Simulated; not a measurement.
# A bilayer of two SiSeS sheets of the 1T type, the upper one turned upside down (mirrored in its plane): a line through a two-coordinate scan, part 2 of 2

One line of a two-coordinate grid on a bilayer of two SiSeS sheets of the 1T type, the upper one turned upside down (mirrored in its plane) (6 atoms in the cell): distance between the facing planes of atoms is varied, at slide of the upper layer along the long diagonal of the hexagonal surface cell, from S5 above S2 = 5.20 Å.

DFT PBE+D3(BJ), scalar-relativistic, plane waves, PAW. Earlier steps stand in the parts before.

**6. The run at (5.20 Å, 3.74 Å)**

File input.yaml:

```yaml
crystal:
  lattice:
    - [3.3749372877, 0.0, 0.0]
    - [-1.6874686438, 2.9227814273, 0.0]
    - [0.0, 0.0, 23.0208509056]
  atoms:
    - { symbol: Si, position: [0.0, 0.0, 0.2587628958] }
    - { symbol: S, position: [0.3333333333, 0.6666666667, 0.3153847563] }
    - { symbol: Se, position: [0.6666666667, 0.3333333333, 0.1954749639] }
    - { symbol: Si, position: [0.8888888889, -0.8888888889, 0.5344680312] }
    - { symbol: S, position: [1.2222222222, -0.2222222222, 0.4778461708] }
    - { symbol: Se, position: [1.5555555556, -0.5555555556, 0.5977559631] }
basis:
  ecutwfc: 420
kpoints:
  mp_grid: { grid: [9, 9, 1] }
hamiltonian:
  xc: pbe
  dispersion: d3bj
scf:
  occupations: { method: gaussian, width: 0.05 }
output:
  forces: true
  eigenvalues: true
  write_density: true
  write_potential: true
  elf: true
  volumetric_format: npy
efield:
  axis: 3
  dipole_correction: true
  ramp_width: 0.04
```

Started as:

```sh
$ dft run input.yaml --threads 1 --pin off --max-ram 3072MiB --backend cpu --events-out ev --progress --plain --runs-dir out
```

The log of the run, cut to the lines that bear on the results:

```text
[...]
WARN: The output density's exchange-correlation potential varies sharply where the density is thin. Do not read a vacuum level from v_tot or v_xc, or from such a field of the output density. On a cell that repeats whose density bears no net charge and no dipole along the vacuum's axis use [...]
SCF converged after 9 iterations
Free energy (F): -14018.113252 eV
[...]
E sigma→0 (E₀):  -14018.113252 eV
Fermi energy:    1.552231 eV
Dipole field:    D = 0.000032 V/Å  (p = 0.000040 e·Å, saw-weighted, corrected)
Work function:   Φ+ = 5.2328 eV   Φ− = 5.2335 eV
Levels:          The Fermi level and band energies are counted from a zero that moves with the ramp; work functions are not
[...]
--- Forces (eV/Å), atoms counted from 1 ---
  atom   1  Si    -0.00345403     0.00199419     0.01366864
  atom   2  S      0.01815135    -0.01047969     0.01152913
  atom   3  Se     0.00201667    -0.00116433     0.00758098
  atom   4  Si     0.00478182    -0.00276079    -0.01356791
  atom   5  S     -0.02055759     0.01186893    -0.01202105
  atom   6  Se    -0.00093864     0.00054192    -0.00721844
[...]
--- Band table (eV; the first three rows and the last of 25) ---
[...]
```

It took 46 s on 1 thread of Intel Xeon at 2.50GHz (Skylake/Cascade Lake), shared host; peak memory 0.5 GiB.

Read from this run: gap on the mesh 0.66 eV (a mesh can miss band crossings, so it may be none).

Axes a, b and c in the maps are those of this run's conventional cell (a, b, c = 5.846, 3.375, 23.021 Å).

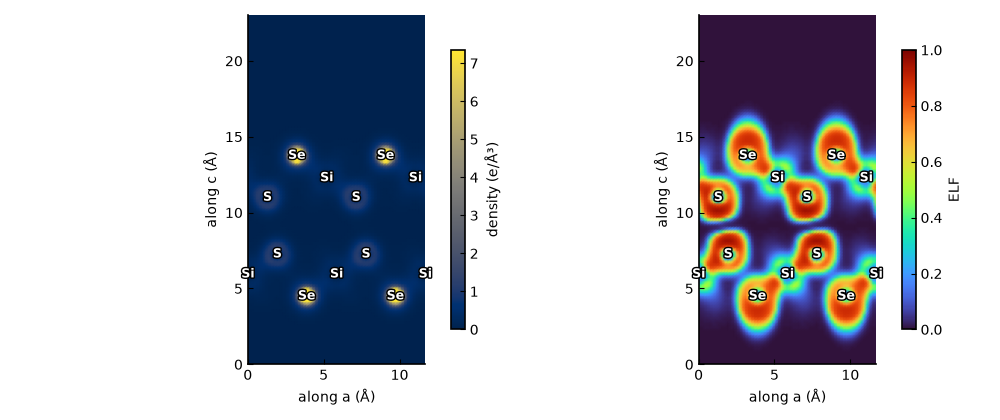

Density (left) and ELF (right) in a lattice plane of the grid's cell (edges 5.85 and 23.02 Å, at 0.000 of the third edge), which holds Si and S and Se. Only atoms in the plane are labelled; the density scale stops at 7.35 e/Å³. Both are smooth fields of the valence electrons: close to the nuclei they are not physical.

Maxima of ELF outside the ion cores: 0.95 beside S, off the lines to its neighbours, 0.9 Å from S; 0.90 on the S–Si line, 0.8 Å from S; 0.89 beside Se, off the lines to its neighbours, 0.9 Å from Se.

On the map this point reads −230 mJ/m².

**7. Grid point (5.20 Å, 4.14 Å)**

File input.yaml:

```yaml
crystal:
  lattice:
    - [3.3749372877, 0.0, 0.0]
    - [-1.6874686438, 2.9227814273, 0.0]
    - [0.0, 0.0, 23.0208509056]
  atoms:
    - { symbol: Si, position: [0.0, 0.0, 0.2587628958] }
    - { symbol: S, position: [0.3333333333, 0.6666666667, 0.3153847563] }
    - { symbol: Se, position: [0.6666666667, 0.3333333333, 0.1954749639] }
    - { symbol: Si, position: [0.8888888889, -0.8888888889, 0.5518435836] }
    - { symbol: S, position: [1.2222222222, -0.2222222222, 0.4952217231] }
    - { symbol: Se, position: [1.5555555556, -0.5555555556, 0.6151315155] }
basis:
  ecutwfc: 420
kpoints:
  mp_grid: { grid: [9, 9, 1] }
hamiltonian:
  xc: pbe
  dispersion: d3bj
scf:
  occupations: { method: gaussian, width: 0.05 }
output:
  forces: true
  eigenvalues: true
efield:
  axis: 3
  dipole_correction: true
  ramp_width: 0.04
```

Started as:

```sh
$ dft run input.yaml --threads 1 --pin off --max-ram 3072MiB --backend cpu --events-out ev --progress --plain --runs-dir out
```

The log of the run, cut to the lines that bear on the results:

```text
Warning: RAYON_NUM_THREADS=1 ignored (pool sized by the plan → 1); use --threads N
[...]
Pseudopotentials: kind: paw
Pseudopotential: Si, paw, valence charge 4, recommended cutoff 420 eV (normal), Si.paw
Pseudopotential: S, paw, valence charge 6, recommended cutoff 420 eV (normal), S.paw
Pseudopotential: Se, paw, valence charge 16, recommended cutoff 420 eV (normal), Se.paw
Functional definition: PBE
[...]
Crystal: 6 atoms, lattice volume = 227.082 Å³
Basis set: ecut = 420 eV, 4481 PW (Γ), exchange–correlation on 48×48×320 points (8 copies of the dense FFT grid, shifted against one another)
Bands: 32, of which v1, the nominal top of the filled ones, is band 26 counted from 1 (25 counted from 0)
Symmetry: 2 space group operations
Space group: Cm (ITA 8), of the structure as read, at distance tolerance 6.1e-5 Å
k-points: 25 of 81 (time reversal used)
[...]
SCF converged after 9 iterations
Free energy (F): -14018.091665 eV
[...]
E sigma→0 (E₀):  -14018.091665 eV
Fermi energy:    1.558944 eV
Dipole field:    D = 0.000009 V/Å  (p = 0.000011 e·Å, saw-weighted, corrected)
Work function:   Φ+ = 5.2173 eV   Φ− = 5.2175 eV
Levels:          The Fermi level and band energies are counted from a zero that moves with the ramp; work functions are not
[...]
--- Forces (eV/Å), atoms counted from 1 ---
  atom   1  Si    -0.00105363     0.00060831     0.01602757
  atom   2  S      0.00447980    -0.00258641     0.04106009
  atom   3  Se     0.00062634    -0.00036162     0.00724191
  atom   4  Si     0.00150077    -0.00086647    -0.01595792
  atom   5  S     -0.00525719     0.00303524    -0.04123814
  atom   6  Se    -0.00029620     0.00017101    -0.00714393
[...]
--- Band table (eV; the first three rows and the last of 25) ---
[...]
```

It took 47 s on 1 thread of Intel Xeon at 2.50GHz (Skylake/Cascade Lake), shared host; peak memory 0.49 GiB.

From the log: gap on the mesh 0.69 eV (a mesh can miss band crossings, so it may be none).

On the map this point reads −195 mJ/m².

**8. Point (5.20 Å, 4.74 Å)**

input.yaml: that of step 7 with these lines changed.

```diff
@@ -9,5 +9,5 @@
     - { symbol: Se, position: [0.6666666667, 0.3333333333, 0.1954749639] }
-    - { symbol: Si, position: [0.8888888889, -0.8888888889, 0.5518435836] }
-    - { symbol: S, position: [1.2222222222, -0.2222222222, 0.4952217231] }
-    - { symbol: Se, position: [1.5555555556, -0.5555555556, 0.6151315155] }
+    - { symbol: Si, position: [0.8888888889, -0.8888888889, 0.5779069121] }
+    - { symbol: S, position: [1.2222222222, -0.2222222222, 0.5212850516] }
+    - { symbol: Se, position: [1.5555555556, -0.5555555556, 0.641194844] }
 basis:
```

Started as:

```sh
$ dft run input.yaml --threads 1 --pin off --max-ram 3072MiB --backend cpu --events-out ev --progress --plain --runs-dir out
```

The log of the run:

```text
[... 38 lines left out ...]
SCF 1 converged in 9 iterations: F = -14018.055306 eV  dr2 = 2.18e-8
SCF converged after 9 iterations
Free energy (F): -14018.055306 eV
Harris-Foulkes:  -14018.055306 eV  (|F-HF|=2.34e-8)
Internal energy: -14018.055306 eV  (E = F + TS)
E sigma→0 (E₀):  -14018.055306 eV
Fermi energy:    1.559393 eV
Dipole field:    D = 0.000113 V/Å  (p = 0.000142 e·Å, saw-weighted, corrected)
Work function:   Φ+ = 5.2051 eV   Φ− = 5.2077 eV
Levels:          The Fermi level and band energies are counted from a zero that moves with the ramp; work functions are not
--- Per-component energies (eV) ---
  E_band       = -1064.687378
  E_kinetic    = 540.224925
  E_local      = -19205.755211  (includes V_loc(G=0)·N_el)
  E_nonlocal   = -1087.831932
  E_hartree    = 9366.690991
  E_xc         = -516.037093
  E_vxc        = -469.026192  (∫ρ·V_xc dr)
  E_paw        = -6047.655330  (= ΣΔE_a)
  E_vpaw       = 424.322088  (= ΣTr[D̂ρ^β])
  E_aug_tail   = -0.001235  (compensation charges beyond the density's cutoff)
  E_efield     = 0.000000  (sawtooth field / dipole correction)
  E_vefield    = 0.000000  (∫n·V_field dr)
  E_ewald      = 2933.982257
  E_disp       = -1.672678  (pairwise vdW)
  E_smearing   = -0.000000  (= −TS)
  E_closure    = 0.000000  (closes the sum)
  Σ components = -14018.055306   (vs F -14018.055306, Δ=0.00e0)
--- Forces (eV/Å), atoms counted from 1 ---
  atom   1  Si    -0.00016284     0.00009402     0.01239732
  atom   2  S      0.00031582    -0.00018234     0.03484715
  atom   3  Se     0.00010568    -0.00006101     0.00537359
  atom   4  Si     0.00025554    -0.00014754    -0.01216922
  atom   5  S     -0.00046858     0.00027053    -0.03501440
  atom   6  Se    -0.00004541     0.00002622    -0.00549126
  max |Σ_I F_I| component: 5.68e-5 eV/Å
--- Band table (eV; the first three rows and the last of 25) ---
  k-point 0: bands = ["-45.7703", "-45.7703", "-45.7699", "-45.7699", "-45.7371", "-45.7371", "-45.7367", "-45.7367", "-45.7255", "-45.7251", "-14.2602", "-14.2584", "-11.9691", "-11.9633", "-4.8731", "-4.8206", "-0.5446", "-0.3634", "-0.0468", "-0.0463", "-0.0453", "-0.0448", "1.1735", "1.1735", "1.1738", "1.1738", "3.8873", "4.0098", "5.1549", "5.1744", "5.7519", "5.7527"]
  k-point 1: bands = ["-45.7703", "-45.7700", "-45.7699", "-45.7696", "-45.7372", "-45.7371", "-45.7368", "-45.7367", "-45.7253", "-45.7249", "-14.0858", "-14.0840", "-11.8472", "-11.8416", "-4.8039", "-4.7560", "-1.2640", "-1.2428", "-0.4659", "-0.4649", "-0.4382", "-0.2867", "0.2192", "0.2308", "1.2016", "1.2022", "4.4218", "4.4613", "5.3629", "5.5157", "6.0801", "6.0823"]
  k-point 2: bands = ["-45.7703", "-45.7699", "-45.7690", "-45.7686", "-45.7376", "-45.7372", "-45.7372", "-45.7368", "-45.7248", "-45.7244", "-13.5768", "-13.5749", "-11.5206", "-11.5156", "-4.8548", "-4.8288", "-3.0664", "-3.0403", "-1.2939", "-1.2768", "-1.1769", "-1.1759", "-0.2528", "-0.1211", "0.9926", "0.9936", "3.5973", "3.6077", "5.8490", "5.9945", "6.7192", "6.8367"]
  k-point 24: bands = ["-45.7703", "-45.7699", "-45.7672", "-45.7668", "-45.7382", "-45.7379", "-45.7374", "-45.7370", "-45.7238", "-45.7235", "-11.9160", "-11.9138", "-11.0973", "-11.0951", "-6.8633", "-6.8603", "-4.7128", "-4.7056", "-2.0597", "-2.0580", "-1.9218", "-1.8793", "-0.2017", "-0.1521", "0.4438", "0.4467", "1.9165", "1.9401", "5.5596", "5.5734", "5.9521", "6.1720"]
```

It took 43 s on 1 thread of Intel Xeon at 2.50GHz (Skylake/Cascade Lake), shared host; peak memory 0.49 GiB.

From the log: gap on the mesh 0.71 eV; ionisation potential 5.56 eV; electron affinity 4.85 eV.

Energy on the map's scale: −136 mJ/m².

**9. Results**

This closing draws on all 2 parts.

```
distance between the facing planes of atoms (Å)  step  energy (mJ/m²)  slope (mJ/m² per Å)  band gap on the k-mesh (eV)  binding energy against the separate layers (meV/Å²)
                                           2.94     3               5                −1025                         0.51                                                  0.3
                                           3.21     4            −174                 −380                         0.58                                                −10.9
                                           3.46     5            −228                  −88                         0.62                                                −14.3
                                           3.74     6            −230                   53                         0.66                                                −14.4
                                           4.14     7            −195                  104                         0.69                                                −12.2
                                           4.74     8            −136                   86                         0.71                                                 −8.5
```

Energies count from the two layers apart. Slopes come from the forces (and the stress, where the cell changes), not from differences of energies.

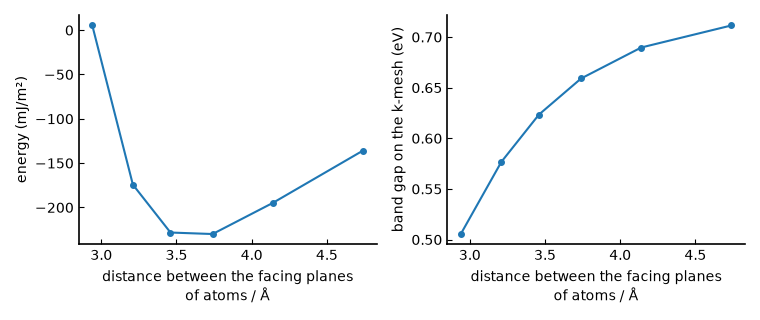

Energy and band gap on the k-mesh along the line.

**Reading.** The lowest point of the line is at 3.74 Å, −230 mJ/m² from the zero. The highest point computed, at 2.94 Å, lies 235 mJ/m² above the lowest. This is one cut through a surface in two coordinates; the map's lowest point lies off it.

These are semilocal Kohn-Sham gaps, which aren't the measured quantity. Such gaps usually fall short of the measured ones.
